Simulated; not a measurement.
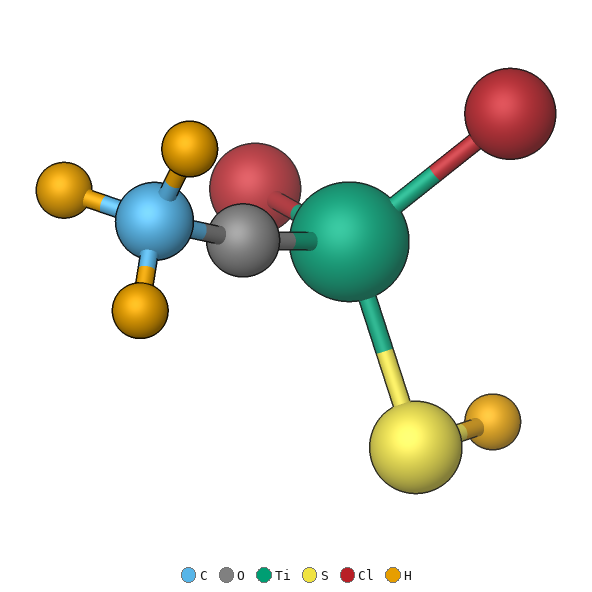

Simulated data, not a measurement (program: the program).

The species is neutral and a spin singlet.

Which formula does it have?

Answer. CH4Cl2OSTi, 10 atoms: 1 carbon, 4 hydrogen, 2 chlorine, 1 oxygen, 1 sulfur and 1 titanium.

What is its SMILES?

Answer. C[O][Ti]([SH])([Cl])[Cl]

How many bonds of each kind are drawn?

Answer. 3 C–H, 2 Cl–Ti, 1 C–O, 1 O–Ti, 1 S–Ti, 1 S–H.

Run time: the PBE0-D4/def2-TZVP relaxation behind this (10 atoms in its input) took 1.7 min on one NVIDIA H100 GPU, with 2 threads of AMD EPYC 7R13. The host and GPU were shared, and the program was a development build.
